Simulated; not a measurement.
## GdN: single-point calculation

System: GdN (Fm-3m, 2 atoms in the cell).
Method: DFT PBE+U, scalar-relativistic, plane waves, PAW, Ueff = 6 eV on Gd f, spin-polarised.

The structure was built on a prototype by a generator; it need not be a known phase. Figures and captions count atoms from 1; the log counts them from 0 in places.

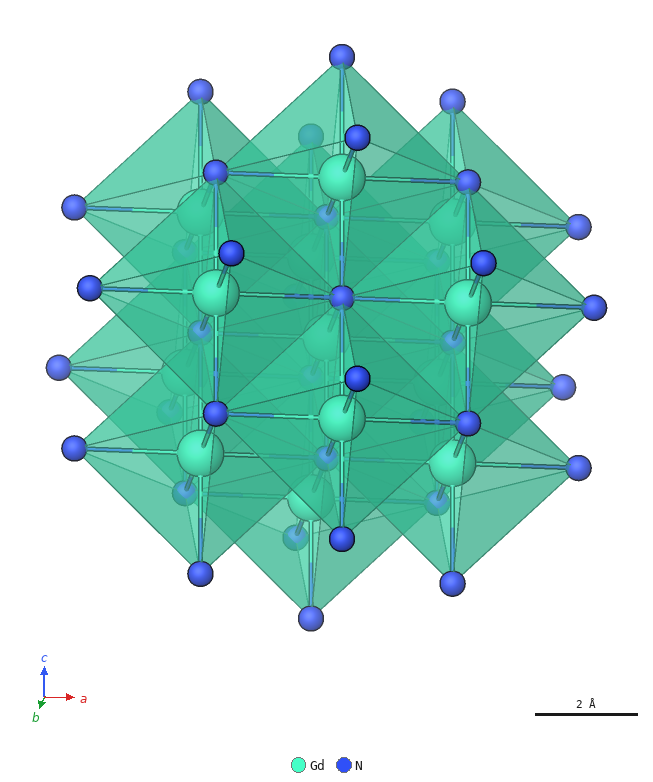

Fig. 1: The structure as given in the input (polyhedral view of the cell 4 times as large as that of the calculation, set on its symmetry axes, seen at an oblique angle; polyhedra are completed across the faces of the cell).

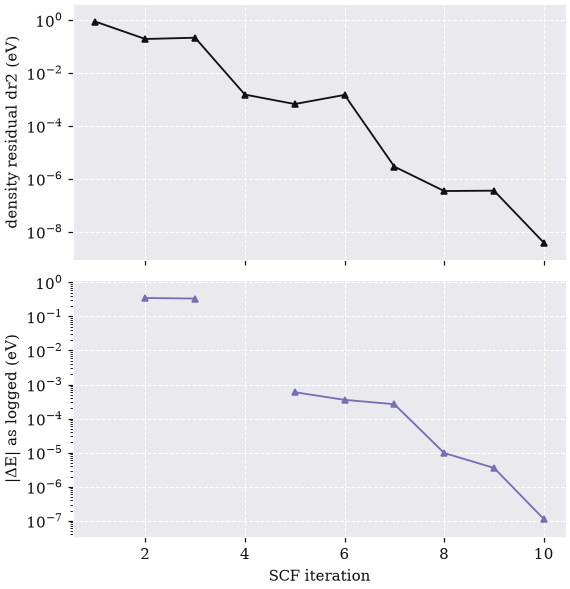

Fig. 2: Convergence of the self-consistent field: density residual dr2 and size of the energy change against the SCF iteration. The residual comes down, with one marked jump up, by a factor of about 2, at step 6.

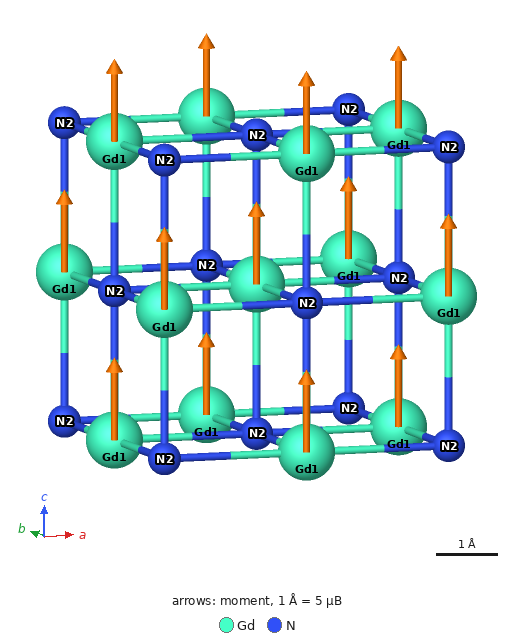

Fig. 3: Magnetic moments of the sites as orange arrows (ball-and-stick view of the cell 4 times as large as that of the calculation, set on its symmetry axes, seen slightly off an axis; atoms are numbered from 1 in the order of the input); small moments hardly show. The run is collinear, so the axis drawn is arbitrary. Site moments: Gd1 (6.93 μB); N2 (−0.14 μB). They are counted near the atoms and needn't add up to the moment of the cell.

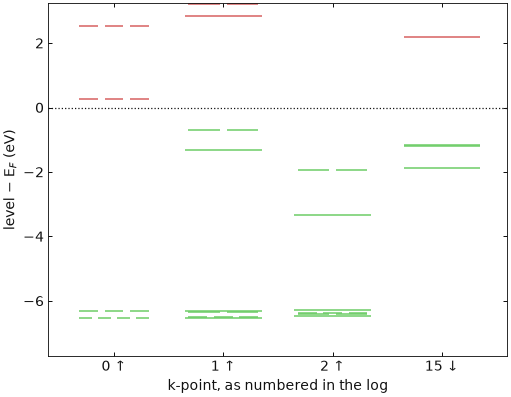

Fig. 4: Kohn–Sham levels near the Fermi level (dotted) at the few k-points that the log prints; levels within 0.02 eV of each other stand side by side. The system is metallic on the full mesh.

The input and output of the run follow.

Input file:
```yaml
crystal:
  lattice:
    - [0.0, 2.4994985661, 2.4994985661]
    - [2.4994985661, 0.0, 2.4994985661]
    - [2.4994985661, 2.4994985661, 0.0]
  atoms:
    - { symbol: Gd, position: [0.5, 0.5, 0.5], spin: 7.0 }
    - { symbol: "N", position: [0.0, 0.0, 0.0] }
basis:
  ecutwfc: 420
kpoints:
  mp_grid: { grid: [6, 6, 6] }
hamiltonian:
  xc: pbe
  hubbard: { sites: [{ species: Gd, l: f, u_eff: 6.0 }] }
scf:
  occupations: { method: gaussian, width: 0.1 }
output:
  forces: true
  stress: true
  eigenvalues: true
  hubbard: { sites: [{ species: Gd, l: f }] }
  populations: true
magnetization:
  spin_polarized: true
```

Run as:
```bash
dft run input.yaml --threads 4 --pin off --max-ram 10240MiB --backend cpu --events-out ev --progress --plain --runs-dir out
```

Output:
```
Gd: projections on atomic orbitals take those of the free atom [Kr 4d10] 4f7 5s2 5p6 5d1 6s2, of charge +0.00 (hamiltonian.pseudopotentials.projection_atoms); the dataset's partial waves leave at most 2.5e-4 of an orbital's norm unspanned inside its sphere
N: projections on atomic orbitals take those of the free atom [He] 2s2 2p3, of charge +0.00 (hamiltonian.pseudopotentials.projection_atoms); the dataset's partial waves leave at most 9.3e-9 of an orbital's norm unspanned inside its sphere
Engine: dft, aarch64-unknown-linux-gnu
Pseudopotentials: kind: paw
Pseudopotential: Gd, paw, valence charge 18, recommended cutoff 420 eV (normal), Gd.paw
Pseudopotential: N, paw, valence charge 5, recommended cutoff 420 eV (normal), N.paw
Functional definition: PBE
  parameter kappa = 0.804
  parameter beta = 0.06672455060314922
  exchange = pbe_x(kappa = kappa, mu = beta*pi^2/3)
  correlation = pbe_c(beta = beta)
Crystal: 2 atoms, lattice volume = 31.231 Å³
Basis set: ecut = 420 eV, 609 PW (Γ), exchange–correlation on 48×48×48 points (8 copies of the dense FFT grid, shifted against one another)
Bands: 19, of which v1, the nominal top of the filled ones, is band 12 counted from 1 (11 counted from 0)
Symmetry: 48 space group operations
Space group: Fm-3m (ITA 225), of the structure as read, at distance tolerance 3.1e-5 Å
Magnetic group: BNS 225.116 (UNI 1618), of the structure as read, at distance tolerance 3.1e-5 Å
k-points: 16 of 216
Non-local potential: Gd, projectors of the file, l = 0: 3, l = 1: 2, l = 2: 2, l = 3: 3
Non-local potential: N, projectors of the file, l = 0: 2, l = 1: 2, l = 2: 1
PAW form: soft (Blöchl's): semilocal exchange-correlation on the pseudo side does not see the compensation charge
PAW one-centre angular grid: Gd, 590 points (default); XC on 64 Gauss nodes
PAW one-centre angular grid: N, 110 points (default); XC on 64 Gauss nodes
Initial density: superposition of atomic densities (chi_scale 0.1, normalization cell, long waves kept (reshape's long-wave potential 0.00 eV rms))
Starting moments: Σ|m| = 7 μB on 1 of 2 sites
Initial wavefunctions: pseudopotential atomic-orbital guess
Functional: x = pbe(κ = 0.804, μ = 0.2195149727645171), c = pbe(β = 0.06672455060314922)
SCF iter   1: F=—  HF=-9718.247833 eV  |F-HF|=—  |Δ(HF+E_count)|=         —  Δρ=5.64e-2 (↑3.01e-2 ↓5.64e-2)  dr2=8.69e-1  dr2_m=3.78e-1  M=7.000 μB ∫|m|=7.125 μB  β_m=0.30  ethr=3.10e-3  ⟨swp⟩=5.1  Hψ=2457  notcnv=0
Mixer restart at iter 1: flushing history
preconditioner: auto → none  [insulator: Δε(μ)=0.168 eV  Ē_g=14.274 eV  σ=0.100 eV  W_gap=0.76  n_scr=14 (ndim 8)  ℏωp=30.4 eV  f_vac=0.000  D(μ)=0.08/eV (n_scr^D=0)  ε∞_Penn≈5.6]
SCF iter   2: F=—  HF=-9718.595231 eV  |F-HF|=—  |Δ(HF+E_count)|=   3.47e-1  Δρ=3.83e-2 (↑2.85e-2 ↓3.83e-2)  dr2=1.92e-1  dr2_m=2.17e-1  M=7.000 μB ∫|m|=7.184 μB  β_m=0.45  ethr=3.10e-3  ⟨swp⟩=2.0  Hψ=1080  notcnv=0  defer=33
SCF iter   3: F=—  HF=-9718.929631 eV  |F-HF|=—  |Δ(HF+E_count)|=   3.34e-1  Δρ=2.55e-2 (↑1.21e-2 ↓2.55e-2)  dr2=2.15e-1  dr2_m=7.21e-2  M=7.000 μB ∫|m|=7.208 μB  β_m=0.57  ethr=8.34e-4  ⟨swp⟩=2.0  Hψ=1012  notcnv=0  defer=35
SCF iter   4: F=—  HF=-9719.118181 eV  |F-HF|=—  |Δ(HF+E_count)|=         —  Δρ=1.68e-3 (↑1.51e-3 ↓1.68e-3)  dr2=1.52e-3  dr2_m=2.92e-4  M=7.000 μB ∫|m|=7.265 μB  β_m=0.57  ethr=8.34e-4  ⟨swp⟩=2.5  Hψ=1089  notcnv=0  defer=35
Mixer restart at iter 4: flushing history
SCF iter   5: F=—  HF=-9719.118779 eV  |F-HF|=—  |Δ(HF+E_count)|=   5.98e-4  Δρ=1.33e-3 (↑7.32e-4 ↓1.33e-3)  dr2=6.69e-4  dr2_m=1.00e-4  M=7.000 μB ∫|m|=7.269 μB  β_m=0.65  ethr=6.59e-6  ⟨swp⟩=2.4  Hψ=1002  notcnv=0  defer=35
SCF iter   6: F=—  HF=-9719.119135 eV  |F-HF|=—  |Δ(HF+E_count)|=   3.57e-4  Δρ=1.25e-3 (↑1.25e-3 ↓6.13e-4)  dr2=1.48e-3  dr2_m=3.62e-5  M=7.000 μB ∫|m|=7.275 μB  β_m=0.52  ethr=2.91e-6  ⟨swp⟩=3.0  Hψ=947  notcnv=0  defer=35
SCF iter   7: F=—  HF=-9719.118870 eV  |F-HF|=—  |Δ(HF+E_count)|=   2.65e-4  Δρ=2.24e-4 (↑1.59e-4 ↓2.24e-4)  dr2=2.89e-6  dr2_m=9.93e-6  M=7.000 μB ∫|m|=7.276 μB  β_m=0.63  ethr=2.91e-6  ⟨swp⟩=2.0  Hψ=788  notcnv=0  defer=35
SCF iter   8: F=—  HF=-9719.118880 eV  |F-HF|=—  |Δ(HF+E_count)|=   9.83e-6  Δρ=1.15e-4 (↑1.15e-4 ↓9.11e-5)  dr2=3.45e-7  dr2_m=2.91e-6  M=7.000 μB ∫|m|=7.278 μB  β_m=0.78  ethr=1.26e-8  ⟨swp⟩=2.6  Hψ=952  notcnv=0  defer=35
SCF iter   9: F=—  HF=-9719.118884 eV  |F-HF|=—  |Δ(HF+E_count)|=   3.59e-6  Δρ=2.60e-5 (↑2.60e-5 ↓1.39e-5)  dr2=3.56e-7  dr2_m=5.08e-8  M=7.000 μB ∫|m|=7.280 μB  β_m=0.70  ethr=1.50e-9  ⟨swp⟩=2.9  Hψ=1058  notcnv=0  defer=35
SCF iter  10: F=-9719.118883 eV  HF=-9719.118883 eV  |F-HF|=2.42e-9  |Δ(HF+E_count)|=   1.14e-7  Δρ=3.56e-6 (↑3.06e-6 ↓3.56e-6)  dr2=3.87e-9  dr2_m=1.24e-9  M=7.000 μB ∫|m|=7.280 μB  ethr=4.35e-10  ⟨swp⟩=5.8  Hψ=2846  notcnv=0
SCF 1 converged in 10 iterations: F = -9719.118883 eV  dr2 = 3.87e-9
  greatest PAW one-centre occupation: 0.999 electrons in one spin orbital (limit 2), on the Gd atom at site 0 (counted from 0), in its partial waves of l = 0
SCF converged after 10 iterations
Magnetization: 7.0000 μB (15.0000 up, 8.0000 down)
Absolute magnetization: 7.2803 μB (∫|ρ↑−ρ↓|, with the PAW one-centre terms)
Spin contamination: 0.0302 ħ² per cell (⟨S²⟩ above its minimum at these occupations)
Per-site moments (μB) at R_I (Å): [(6.934128917931528, 1.0310431585162503), (-0.13863805892103512, 1.0310431585162503)]
Free energy (F): -9719.118883 eV
Harris-Foulkes:  -9719.118883 eV  (|F-HF|=2.42e-9)
Internal energy: -9719.118741 eV  (E = F + TS)
E sigma→0 (E₀):  -9719.118812 eV
Entropy (-TS):   -0.000142 eV (-0.071 meV/atom)
Fermi energy:    14.308945 eV
--- Per-component energies (eV) ---
  E_band       = 44.075405
  E_kinetic    = 536.189039
  E_local      = -1907.046200  (includes V_loc(G=0)·N_el)
  E_nonlocal   = 329.317156
  E_hartree    = 779.368822
  E_xc         = -296.292307
  E_vxc        = -333.079295  (∫ρ·V_xc dr)
  E_hubbard    = 0.136985  (on-site DFT+U / exact-exchange correction)
  E_vhub       = -20.814207  (the Hubbard potential's part of the band-sum identity)
  E_paw        = -6573.710062  (= ΣΔE_a)
  E_vpaw       = -119.226971  (= ΣTr[D̂ρ^β])
  E_aug_tail   = 0.000093  (compensation charges beyond the density's cutoff)
  E_ewald      = -2587.082266
  E_smearing   = -0.000142  (= −TS)
  E_closure    = 0.000000  (closes the sum)
  Σ components = -9719.118883   (vs F -9719.118883, Δ=0.00e0)
--- Forces (eV/Å), atoms counted from 1 ---
  atom   1  Gd     0.00000000    -0.00000000     0.00000000
  atom   2  N     -0.00000000    -0.00000000     0.00000000
  max |Σ_I F_I| component: 7.02e-29 eV/Å
--- Stress (GPa, compression-positive) ---
        0.431933      -0.000000      -0.000000
        0.000000       0.431933       0.000000
       -0.000000      -0.000000       0.431933
  P = ⅓ Tr σ = 0.4319 GPa (4.319 kbar)
--- Band table (eV; the first three rows and the last of 32) ---
  k-point 0 ↑: bands = ["-29.5152", "-6.5319", "-6.5319", "-6.5319", "1.4480", "7.7722", "7.7722", "7.7722", "7.7823", "8.0068", "8.0068", "8.0068", "14.5699", "14.5699", "14.5699", "16.8302", "16.8302", "16.8302", "17.5934"]
  k-point 1 ↑: bands = ["-29.4935", "-6.8391", "-6.5546", "-6.5546", "1.8768", "7.7808", "7.8137", "7.8137", "7.8142", "7.9727", "7.9727", "8.0081", "12.9782", "13.6016", "13.6016", "17.1611", "17.5225", "17.5225", "19.1015"]
  k-point 2 ↑: bands = ["-29.4497", "-7.3851", "-6.5996", "-6.5996", "2.6800", "7.8480", "7.8854", "7.8854", "7.9187", "7.9365", "7.9365", "8.0108", "10.9863", "12.3662", "12.3662", "18.1953", "19.0904", "19.0904", "20.9832"]
  k-point 15 ↓: bands = ["-26.3039", "-5.1371", "-4.8122", "-4.7540", "2.1323", "12.4430", "13.1277", "13.1603", "16.4986", "18.7449", "19.0988", "19.1458", "19.1927", "19.2492", "19.3322", "19.5900", "20.6927", "21.9522", "23.1499"]
Occupation matrices written to [file]
--- Löwdin populations: 2 sites ---
  site symbol       q [e]    m [muB]
     0     Gd     17.2744     7.1551
     1      N      5.6880    -0.1569
  spilling = 0.001636 (of n_electrons = 23.000000)
--- Occupation matrices: 1 shell (run DFT+U table (all-electron-ortho-atomic); ε = 2.12e-3) ---
  Gd0 f_4F: site group Oh (m-3m)
  Gd0 f_4F up     Tr n = 6.9917  λ = 0.998 0.998 0.998 0.999 0.999 0.999 0.999  [7× z3 0.14 (T1u 0.43) T1u(0.43)]
  Gd0 f_4F dn     Tr n = 0.0377  λ = 0.000 0.003 0.003 0.003 0.009 0.009 0.009  [xyz 1.00 (A2u 1.00) A2u(1.00) | 3× z(x2-y2) 0.33 (T2u 1.00) T2u(1.00) | 3× z3 0.33 (T1u 1.00) T1u(1.00)]
  Tr n, λ and their labels are of the run-group-symmetrised matrices; stabiliser: 48 of 96 elements of G0×{1,Θ} (closed), max defect 4.0e-15 at τ = 4.5e-4
```

File populations.tsv:
```
# site	symbol	l	j	q_up	q_dn
# orbitals = lowdin
# n_electrons = 23.000000
# spilling = 0.001636
# projection_atom_Gd: [Kr 4d10] 4f7 5s2 5p6 5d1 6s2
# projection_atom_N: [He] 2s2 2p3
0	Gd	0_5S	-	0.973965	0.975829
0	Gd	0_6S	-	0.196546	0.182675
0	Gd	1_5P	-	2.985970	2.979510
0	Gd	2_5D	-	1.063663	0.873681
0	Gd	3_4F	-	6.994611	0.047934
1	N	0_2S	-	0.760997	0.770421
1	N	1_2P	-	2.004540	2.152031
```

Key numbers:

```csv
quantity,value
outcome,converged
space group (tolerance 0.01 Å),Fm-3m (225)
electrons treated,23
free energy,−9719.1189 eV
Fermi energy,14.309 eV
gap on the k-point mesh,none (metallic)
net moment of the cell,7.00 μB
integrated absolute moment,7.28 μB
pressure,0.43 GPa
largest force (length of the vector),under 0.001 eV/Å
hardware,"4 threads of Arm Neoverse V1, 24 GiB of memory available, shared host"
wall time,1.4 s (CPU time 4.1 s)
peak memory,0.36 GiB
```

Remarks:

The electronic state found may not be the lowest one. DFT+U on an f shell has many self-consistent states, and spin–orbit coupling is left out here.
